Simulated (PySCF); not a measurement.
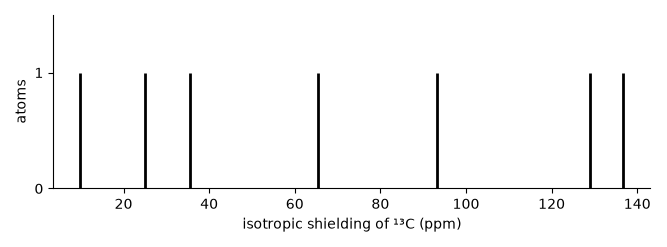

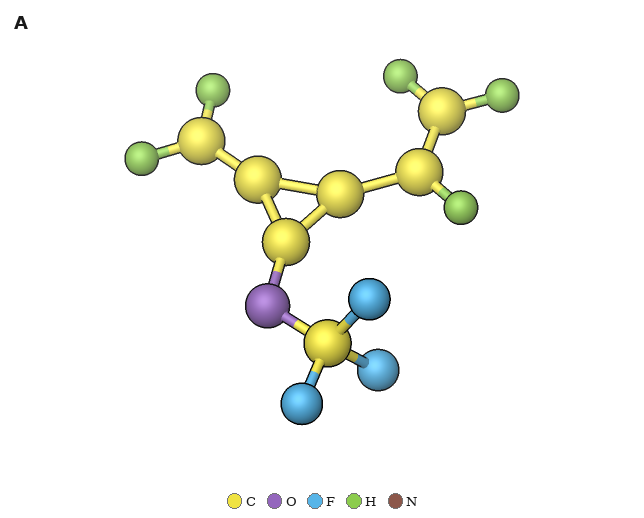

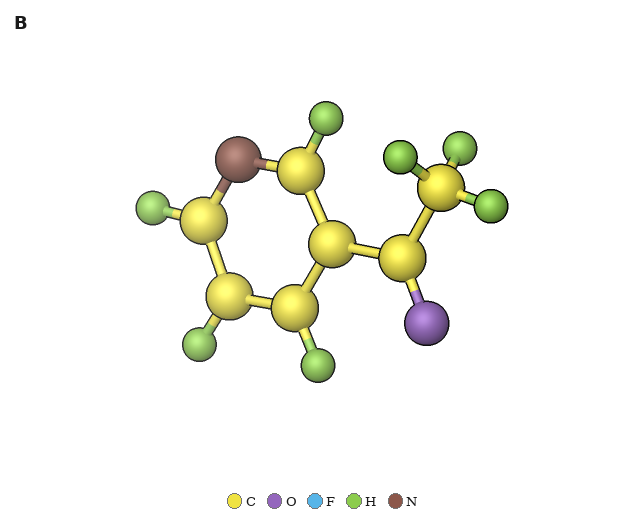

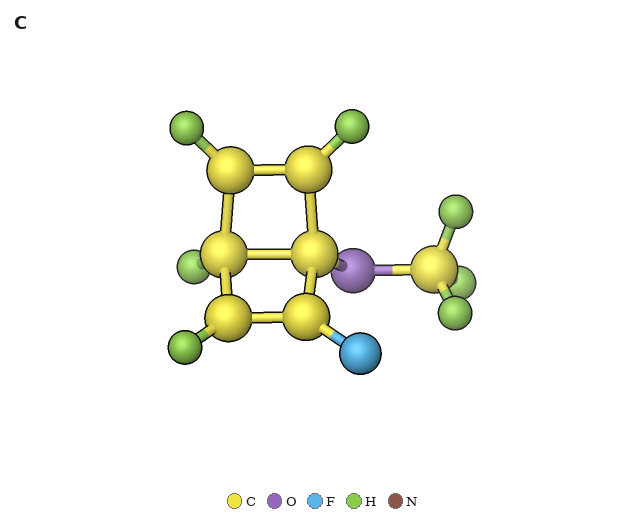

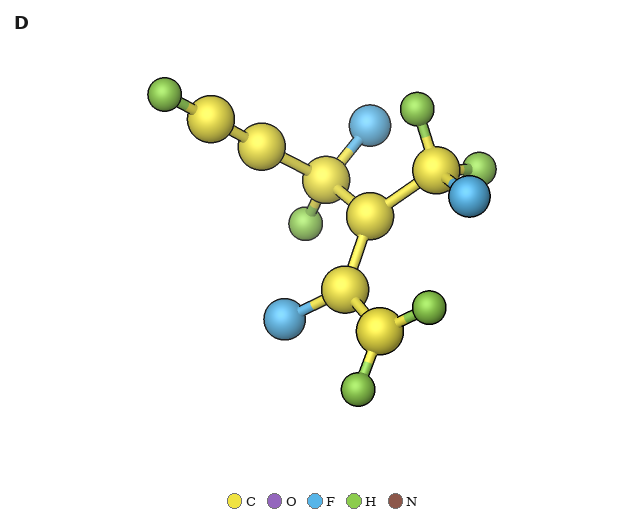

The sticks are computed shieldings of one of the molecules, for one fixed geometry (PBE0-D3(BJ)/def2-SVP) with near-equal lines merged to their mean. Low shielding means a high chemical shift. Method: GIAO PBE0/pcSseg-1 NMR shielding, non-relativistic, gas phase (PySCF 2.14.0).

Match the spectrum to a structure.

C, `CO[C@@]12C=C[C@@H]1C=C2F`. Its 7 C atoms give lines at 9.9, 25.1, 35.5, 65.5, 93.1, 128.9, 136.7 ppm.

Time and hardware: 4 timed runs behind this (PBE0/pcSseg-1 NMR shielding; inputs of 16 atoms) took 25 to 36 s of wall time each, on one thread (processor not recorded).
